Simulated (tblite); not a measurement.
# C₂H₁₃FSi₅: geometry relaxation

System: C₂H₁₃FSi₅.
Method: GFN2-xTB geometry optimisation, gas phase (tblite 0.8.0).

It belongs to a series of runs on one base structure; here: constitutional isomer.

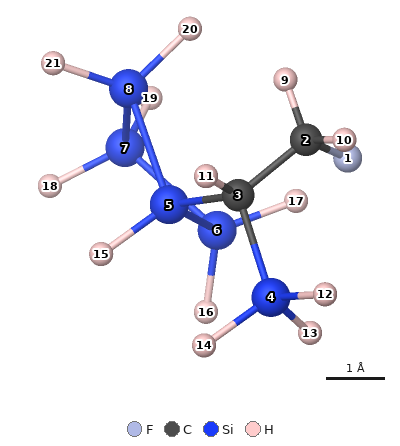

*The input geometry (ball-and-stick view, seen at a tilt; atoms are numbered from 1 in the order of the input).*

Bond lengths as drawn: C–C 1.53 Å, C–F 1.35 Å, C–H 1.10 to 1.11 Å, C–Si 1.84 to 1.90 Å, H–Si 1.46 to 1.50 Å and Si–Si 2.29 to 2.30 Å.

**Input file**
```
{"job": {"kind": "relax", "xc": "GFN2-xTB", "basis": "xTB"}, "charge": 0, "multiplicity": 1}
F     -1.153300    -1.534200    -1.371900
C     -1.578700    -1.593700    -0.088900
C     -1.456500    -0.227400     0.579500
Si    -2.637000     1.051400    -0.178800
Si     0.194700     0.587500     0.603600
Si     1.320400     0.804500    -1.379900
Si     3.234400     0.327600    -0.210200
Si     1.900900    -0.798800     1.264500
H     -0.945300    -2.344900     0.428600
H     -2.607300    -1.975000    -0.073200
H     -1.784600    -0.352300     1.617600
H     -4.011000     0.472700    -0.181900
H     -2.253400     1.399200    -1.548000
H     -2.666100     2.275200     0.654900
H      0.214800     1.846600     1.410000
H      1.280100     2.183400    -1.927700
H      1.008300    -0.242800    -2.374100
H      3.854400     1.528100     0.401300
H      4.212800    -0.527600    -0.926400
H      1.620600    -2.210700     0.877300
H      2.242700    -0.651900     2.703100
```

The first line tells a small driver script what to run in tblite; the rest is the geometry in Å.

Machine: 1 CPU thread, shared host.

Launched with:
```bash
OMP_NUM_THREADS=1 python <driver script> task.json out
```

**The program's output**
```
step      E/eV     max force
  0    -658.16179    1.821
  1    -658.29537    0.716
  2    -658.36331    0.523
  3    -658.40608    0.600
  4    -658.48345    0.635
  5    -658.55602    0.753
  6    -658.61393    0.594
  7    -658.64827    0.348
  8    -658.66918    0.241
  9    -658.68268    0.252
 10    -658.69277    0.203
 11    -658.69928    0.157
 12    -658.70368    0.147
 13    -658.70787    0.155
 14    -658.71251    0.193
 15    -658.71684    0.161
 16    -658.72042    0.108
 17    -658.72321    0.110
 18    -658.72544    0.110
 19    -658.72756    0.130
 20    -658.73010    0.123
 21    -658.73330    0.149
 22    -658.73698    0.148
 23    -658.74048    0.127
 24    -658.74322    0.096
 25    -658.74530    0.107
 26    -658.74734    0.098
 27    -658.74968    0.110
 28    -658.75191    0.106
 29    -658.75371    0.092
 30    -658.75538    0.108
 31    -658.75751    0.134
 32    -658.76006    0.155
 33    -658.76224    0.117
 34    -658.76365    0.093
 35    -658.76481    0.095
 36    -658.76652    0.130
 37    -658.76925    0.145
 38    -658.77252    0.124
 39    -658.77501    0.127
 40    -658.77670    0.095
 41    -658.77819    0.121
 42    -658.77971    0.095
 43    -658.78132    0.103
 44    -658.78288    0.110
 45    -658.78452    0.124
 46    -658.78648    0.128
 47    -658.78866    0.099
 48    -658.79077    0.089
 49    -658.79295    0.117
 50    -658.79544    0.171
 51    -658.79829    0.163
 52    -658.80129    0.121
 53    -658.80410    0.130
 54    -658.80653    0.126
 55    -658.80911    0.167
 56    -658.81236    0.121
 57    -658.81766    0.159
 58    -658.82035    0.141
 59    -658.82359    0.129
 60    -658.82564    0.111
 61    -658.82745    0.090
 62    -658.82912    0.107
 63    -658.83106    0.120
 64    -658.83276    0.115
 65    -658.83446    0.119
 66    -658.83617    0.085
 67    -658.83876    0.097
 68    -658.84050    0.093
 69    -658.84251    0.089
 70    -658.84385    0.089
 71    -658.84533    0.082
 72    -658.84693    0.100
 73    -658.84855    0.154
 74    -658.84885    0.187
 75    -658.85118    0.111
 76    -658.85254    0.088
 77    -658.85455    0.059
 78    -658.85604    0.057
 79    -658.85714    0.062
 80    -658.85794    0.066
 81    -658.85889    0.074
 82    -658.86025    0.083
 83    -658.86195    0.133
 84    -658.86393    0.123
 85    -658.86583    0.080
 86    -658.86710    0.059
 87    -658.86800    0.056
 88    -658.86885    0.072
 89    -658.86969    0.072
 90    -658.87068    0.057
 91    -658.87166    0.076
 92    -658.87247    0.074
 93    -658.87305    0.047
 94    -658.87345    0.036
 95    -658.87376    0.033
 96    -658.87404    0.037
 97    -658.87432    0.034
 98    -658.87463    0.037
 99    -658.87496    0.039
100    -658.87524    0.033
101    -658.87539    0.022
102    -658.87546    0.018
103    -658.87551    0.017
104    -658.87558    0.021
105    -658.87567    0.025
106    -658.87575    0.021
107    -658.87581    0.014
108    -658.87585    0.016
109    -658.87591    0.018
110    -658.87598    0.019
111    -658.87607    0.024
112    -658.87617    0.028
113    -658.87627    0.027
114    -658.87640    0.024
115    -658.87655    0.024
116    -658.87668    0.023
117    -658.87677    0.024
118    -658.87684    0.026
119    -658.87696    0.027
120    -658.87715    0.028
121    -658.87741    0.039
122    -658.87764    0.035
123    -658.87777    0.022
124    -658.87785    0.019
125    -658.87792    0.021
126    -658.87800    0.021
127    -658.87807    0.018
128    -658.87812    0.015
129    -658.87817    0.015
130    -658.87823    0.021
131    -658.87830    0.021
132    -658.87836    0.019
133    -658.87842    0.020
134    -658.87846    0.017
135    -658.87850    0.015
136    -658.87855    0.017
137    -658.87859    0.017
138    -658.87864    0.017
139    -658.87868    0.013
140    -658.87872    0.012
141    -658.87874    0.009
```

**Trajectory as extended XYZ (Å, eV, eV/Å), 5 of the 142 frames kept, from step=0 to step=141**
```
21
Properties=species:S:1:pos:R:3:forces:R:3 step=0 energy=-658.16179
F    -1.1533   -1.5342   -1.3719    0.0590  -0.0790  -0.6470
C    -1.5787   -1.5937   -0.0889    0.3720   0.0600   1.1300
C    -1.4565   -0.2274    0.5795   -1.7860  -0.2260   0.2730
Si   -2.6370    1.0514   -0.1788   -0.9170   0.1700  -0.1070
Si    0.1947    0.5875    0.6036    0.9890   0.3870   0.2940
Si    1.3204    0.8045   -1.3799   -0.1490   0.7310  -0.9500
Si    3.2344    0.3276   -0.2102    0.9560  -0.2220  -0.3780
Si    1.9009   -0.7988    1.2645    0.0970  -0.5280   1.1510
H    -0.9453   -2.3449    0.4286   -0.0730   0.2290  -0.1920
H    -2.6073   -1.9750   -0.0732   -0.0120   0.1610  -0.1740
H    -1.7846   -0.3523    1.6176   -0.0140  -0.1540  -0.0330
H    -4.0110    0.4727   -0.1819    0.3370   0.1510  -0.0170
H    -2.2534    1.3992   -1.5480    0.0240  -0.0560   0.0840
H    -2.6661    2.2752    0.6549    0.0740  -0.3090  -0.1580
H     0.2148    1.8466    1.4100   -0.2940  -0.3020  -0.1580
H     1.2801    2.1834   -1.9277   -0.0700  -0.3340  -0.2310
H     1.0083   -0.2428   -2.3741    0.0400   0.4190   0.0230
H     3.8544    1.5281    0.4013    0.0800  -0.3450  -0.2110
H     4.2128   -0.5276   -0.9264    0.0730   0.3750   0.2160
H     1.6206   -2.2107    0.8773    0.2330   0.2880   0.3450
H     2.2427   -0.6519    2.7031   -0.0200  -0.4160  -0.2610
21
Properties=species:S:1:pos:R:3:forces:R:3 step=35 energy=-658.76481
F    -1.1933   -1.4607   -1.3608    0.0070   0.0200  -0.0430
C    -1.6299   -1.5298   -0.0537    0.0370   0.0040  -0.0250
C    -1.6033   -0.1598    0.5919    0.0880   0.0260   0.0230
Si   -2.8560    1.0250   -0.2309    0.0080   0.0060  -0.0290
Si    0.2023    0.5215    0.6264    0.0840  -0.0070  -0.0120
Si    1.3991    0.9381   -1.3699   -0.0010   0.0010  -0.0120
Si    3.3499    0.1732   -0.2955   -0.0700   0.0160   0.0120
Si    2.0282   -0.7960    1.3894   -0.0150  -0.0190  -0.0070
H    -0.9521   -2.2325    0.4446    0.0010  -0.0290   0.0500
H    -2.6352   -1.9660   -0.0956   -0.0010   0.0340   0.0260
H    -1.9207   -0.3019    1.6287   -0.0040  -0.0390   0.0230
H    -4.1759    0.3838   -0.2219   -0.0040   0.0090   0.0070
H    -2.4425    1.3023   -1.6044    0.0050  -0.0040   0.0020
H    -2.9060    2.2651    0.5488    0.0100  -0.0520  -0.0150
H     0.0629    1.7334    1.4692   -0.0490  -0.0110  -0.0120
H     1.4067    2.3069   -1.9058   -0.0090   0.0090   0.0080
H     1.0228    0.1103   -2.5198   -0.0260   0.0380  -0.0180
H     4.1374    1.2954    0.2401    0.0520  -0.0230  -0.0180
H     4.3555   -0.6348   -0.9982   -0.0410   0.0060   0.0060
H     1.8661   -2.2494    1.2110   -0.0350  -0.0030   0.0300
H     2.4752   -0.7070    2.7860   -0.0360   0.0200   0.0040
21
Properties=species:S:1:pos:R:3:forces:R:3 step=70 energy=-658.84385
F    -0.8902   -1.4653   -1.3375    0.0590   0.0330  -0.0400
C    -1.4267   -1.5692   -0.0694    0.0350   0.0280  -0.0390
C    -1.5614   -0.2036    0.5705   -0.0040   0.0200   0.0050
Si   -2.8758    0.8629   -0.3108    0.0130   0.0260  -0.0150
Si    0.1570    0.6689    0.6983   -0.0250  -0.0130  -0.0160
Si    1.3904    1.2223   -1.2378    0.0310   0.0000  -0.0620
Si    3.1843   -0.0987   -0.4563    0.0050   0.0210   0.0010
Si    1.9592   -0.6568    1.4681   -0.0750  -0.0050   0.0470
H    -0.7396   -2.2149    0.4917   -0.0350  -0.0300  -0.0060
H    -2.3904   -2.0785   -0.1966    0.0340   0.0150   0.0580
H    -1.9134   -0.3906    1.5892    0.0060   0.0270   0.0230
H    -4.1854    0.2028   -0.2464    0.0310  -0.0180   0.0040
H    -2.4806    1.0622   -1.7022   -0.0020  -0.0070  -0.0160
H    -2.9410    2.1468    0.3882   -0.0240  -0.0030  -0.0030
H    -0.1751    1.8493    1.5273   -0.0190  -0.0220   0.0290
H     1.7312    2.6537   -1.3031   -0.0080   0.0190   0.0090
H     0.8865    0.9581   -2.5894   -0.0280  -0.0340   0.0310
H     4.4625    0.5814   -0.1844   -0.0470   0.0040  -0.0190
H     3.6109   -1.2290   -1.2881   -0.0030  -0.0310  -0.0300
H     1.6859   -2.0832    1.7141    0.0220   0.0150   0.0200
H     2.5027   -0.2015    2.7539    0.0340  -0.0460   0.0170
21
Properties=species:S:1:pos:R:3:forces:R:3 step=106 energy=-658.87575
F    -0.5535   -1.3064   -1.2902    0.0020  -0.0100   0.0000
C    -1.2246   -1.4921   -0.0954    0.0000   0.0020   0.0020
C    -1.5058   -0.1630    0.5738    0.0030   0.0100   0.0070
Si   -2.8412    0.8052   -0.3839    0.0070   0.0050   0.0060
Si    0.1465    0.8007    0.8316   -0.0060   0.0050  -0.0130
Si    1.3297    1.3006   -1.1522   -0.0120   0.0000   0.0020
Si    2.9841   -0.2592   -0.5298   -0.0040   0.0080   0.0000
Si    1.9113   -0.6095    1.5382    0.0160   0.0100   0.0100
H    -0.5748   -2.1326    0.5122   -0.0020  -0.0050   0.0100
H    -2.1383   -2.0436   -0.3449   -0.0060  -0.0040  -0.0010
H    -1.9104   -0.4006    1.5620    0.0000  -0.0060  -0.0050
H    -4.0958    0.0435   -0.3354    0.0070   0.0080  -0.0090
H    -2.4177    0.9749   -1.7709    0.0030   0.0080  -0.0060
H    -3.0269    2.1045    0.2617   -0.0080  -0.0070   0.0000
H    -0.2853    1.9029    1.7183    0.0000  -0.0030   0.0020
H     1.8262    2.6882   -1.1849   -0.0010   0.0050   0.0020
H     0.6625    1.1561   -2.4491    0.0040  -0.0030   0.0040
H     4.3656    0.2409   -0.4482   -0.0040  -0.0040  -0.0020
H     3.1240   -1.4522   -1.3734    0.0020  -0.0040  -0.0070
H     1.5734   -1.9933    1.9128    0.0050  -0.0140   0.0060
H     2.6420   -0.1480    2.7272   -0.0030  -0.0010  -0.0050
21
Properties=species:S:1:pos:R:3:forces:R:3 step=141 energy=-658.87874
F    -0.5136   -1.3523   -1.2311   -0.0010  -0.0030   0.0040
C    -1.2349   -1.5066   -0.0612   -0.0010   0.0000   0.0040
C    -1.5123   -0.1641    0.5818   -0.0050   0.0040   0.0000
Si   -2.8091    0.8176   -0.4139   -0.0030   0.0060  -0.0010
Si    0.1446    0.7889    0.8519   -0.0020   0.0000  -0.0020
Si    1.3050    1.3073   -1.1400   -0.0040  -0.0030  -0.0080
Si    2.9636   -0.2610   -0.5551    0.0020  -0.0010  -0.0030
Si    1.9283   -0.6114    1.5318    0.0050  -0.0030   0.0040
H    -0.6243   -2.1524    0.5811    0.0070  -0.0020  -0.0020
H    -2.1505   -2.0417   -0.3388    0.0030  -0.0020  -0.0010
H    -1.9410   -0.3840    1.5637    0.0000   0.0040   0.0010
H    -4.0455    0.0297   -0.4901    0.0040   0.0000   0.0030
H    -2.3049    1.0734   -1.7605    0.0030  -0.0010  -0.0030
H    -3.0698    2.0759    0.2845   -0.0050  -0.0030  -0.0010
H    -0.2861    1.8780    1.7553    0.0010   0.0050  -0.0010
H     1.7921    2.6981   -1.1748    0.0020  -0.0010   0.0020
H     0.6273    1.1606   -2.4315   -0.0010   0.0040   0.0030
H     4.3504    0.2279   -0.5016    0.0000  -0.0010   0.0010
H     3.0777   -1.4530   -1.4050    0.0000   0.0070   0.0000
H     1.6192   -1.9942    1.9337   -0.0030  -0.0070  -0.0010
H     2.6747   -0.1201    2.6991   -0.0020  -0.0020   0.0000
```

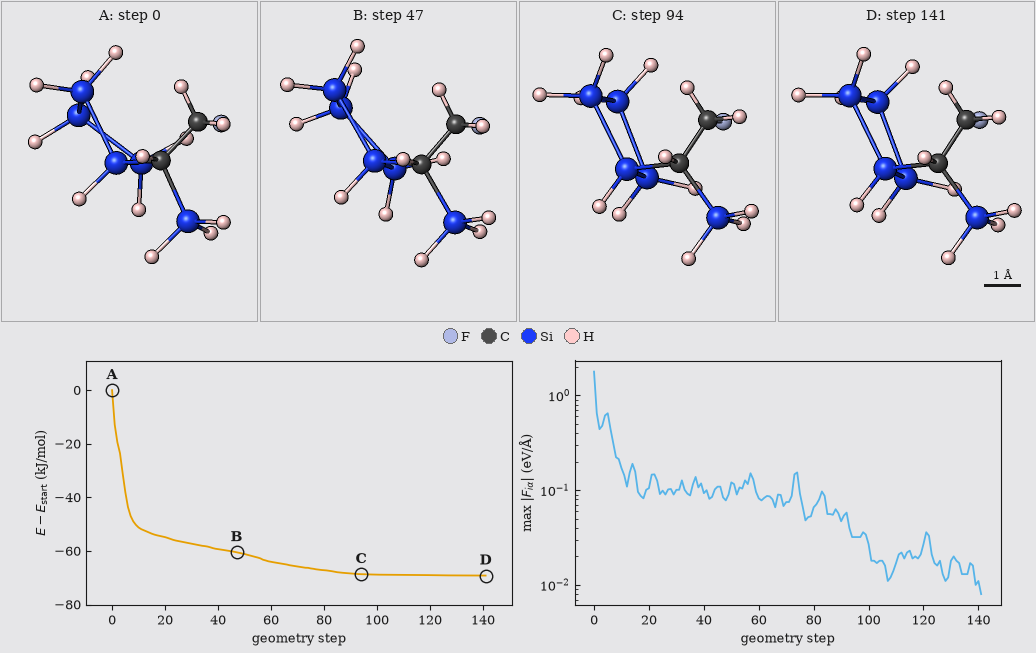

*Frames of the relaxation (ball-and-stick view, seen at a tilt) above the curves, on which the letters mark them (steps are counted from 0).*

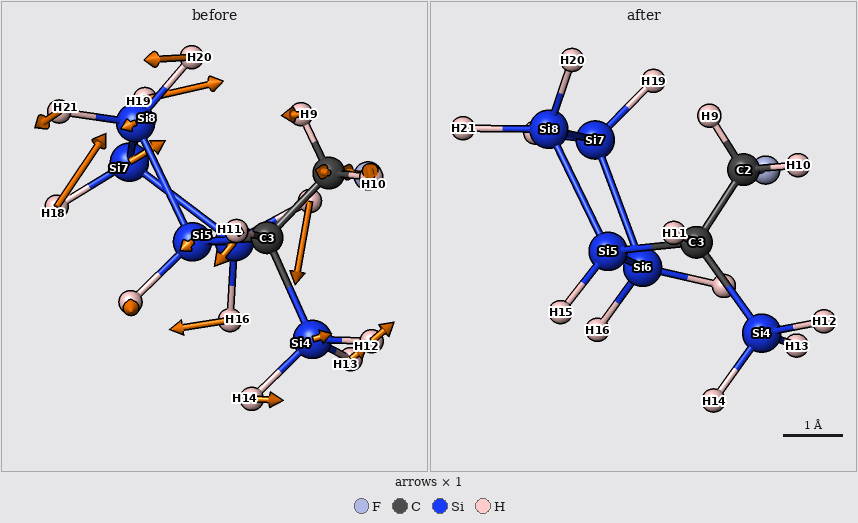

*Before (left) and after (right) the relaxation, at one scale (ball-and-stick view, seen at a tilt). The orange arrows give the displacements, at true length.*

The largest move after the best rigid fit is that of H18, 1.66 Å. Largest moves by element: H 1.66 Å, Si 0.74 Å, F 0.68 Å, C 0.35 Å. Distances before and after: C3–Si5 1.841 → 1.930 Å, Si5–Si6 2.291 → 2.363 Å, Si5–Si8 2.296 → 2.367 Å, F1–C2 1.353 → 1.383 Å. Among the angles that change: C3–Si5–H15 113.1° → 101.5°, H20–Si8–H21 112.9° → 101.8°, H16–Si6–H17 113.9° → 103.1°. Over 141 geometry steps the energy falls by 69.2 kJ/mol. The largest force component goes from 1.8 to 0.008 eV/Å. (Atoms are counted from 1 in the order of the input.)

**Results in brief**

- outcome: converged
- total energy: −658.8787 eV
- wall time: 3.4 s
- peak memory: 0.18 GiB

Hardware: one thread of Arm Neoverse N1. The machine was shared with other jobs.
